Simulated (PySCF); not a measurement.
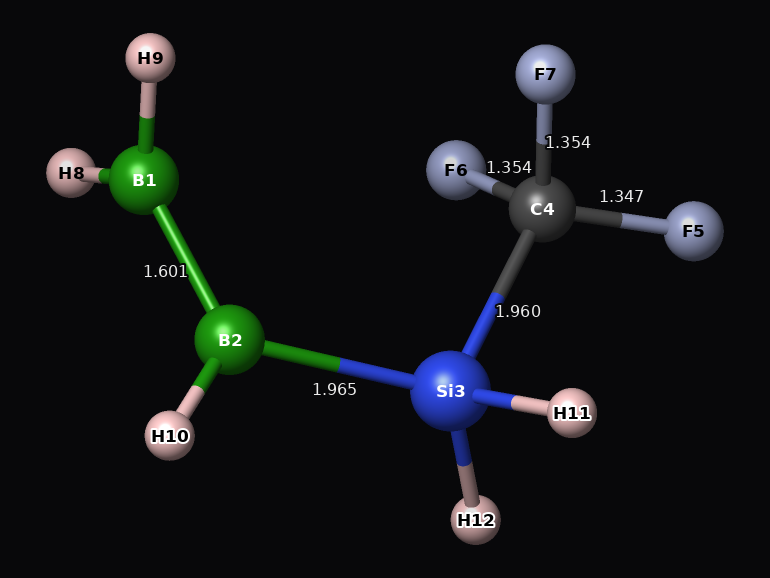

The numbers beside the sticks are distances in Å. Sticks don't show bond order. The geometry was computed by an optimisation with GFN2-xTB. No frequency run is at hand to confirm it as a minimum.

Question: Which of the marked bonds are single, double, triple or aromatic?

Answer: B1–B2 single; B2–Si3 single; Si3–C4 single; C4–F5 single; C4–F6 single; C4–F7 single.

Question: Give the structure as SMILES.

Answer: BB[SiH2]C(F)(F)F

The TDDFT B3LYP/def2-SVPD run behind this (12 atoms in its input) needed 47 s of wall time on one thread of Arm Neoverse N1, with a peak memory of 0.8 GiB. The host was shared with other jobs, which can slow a run.
